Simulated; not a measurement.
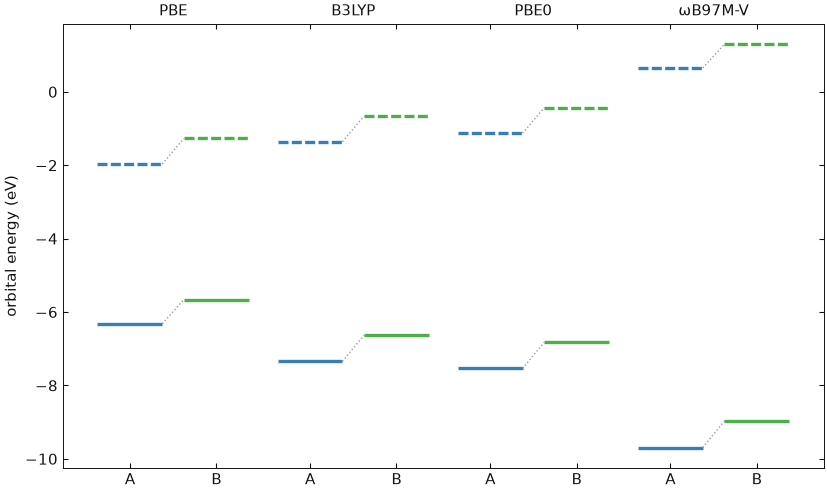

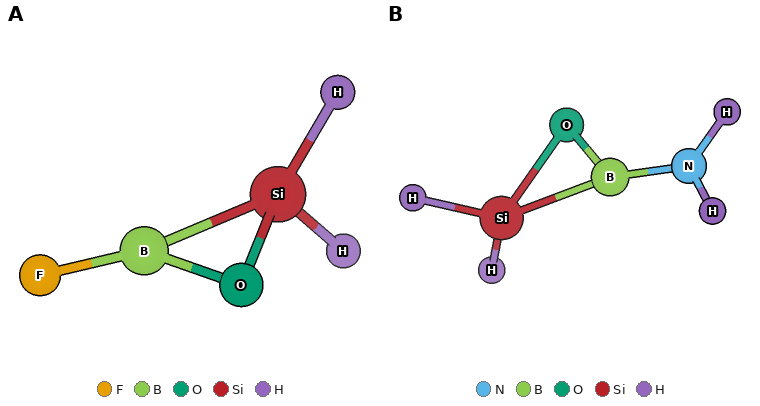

One change: A, BSiH₂OF (SMILES FB1O[SiH2]1), becomes B, BSiNH₄O (SMILES NB1O[SiH2]1). F on B is replaced by NH₂. HOMO (solid) and LUMO (dashed) computed in def2-TZVPP at PBE0-D4/def2-TZVP geometries, both minima by their frequencies, gas phase. Empty levels above zero depend strongly on the basis.

### What does the change do to HOMO and LUMO?

PBE: the HOMO rises by 0.66 eV, the LUMO rises by 0.70 eV, and the separation goes from 4.35 to 4.39 eV. B3LYP: the HOMO rises by 0.71 eV, the LUMO rises by 0.70 eV, and the separation goes from 5.99 to 5.97 eV. PBE0: the HOMO rises by 0.71 eV, the LUMO rises by 0.70 eV, and the separation goes from 6.41 to 6.39 eV. ωB97M-V: the HOMO rises by 0.72 eV, the LUMO rises by 0.65 eV, and the separation goes from 10.34 to 10.27 eV.

### Do the functionals agree on the effect?

They agree on the direction for both levels; the HOMO shift lies between 0.66 and 0.72 eV and the LUMO shift between 0.65 and 0.70 eV, while the separations themselves differ by up to 6.0 eV between functionals.
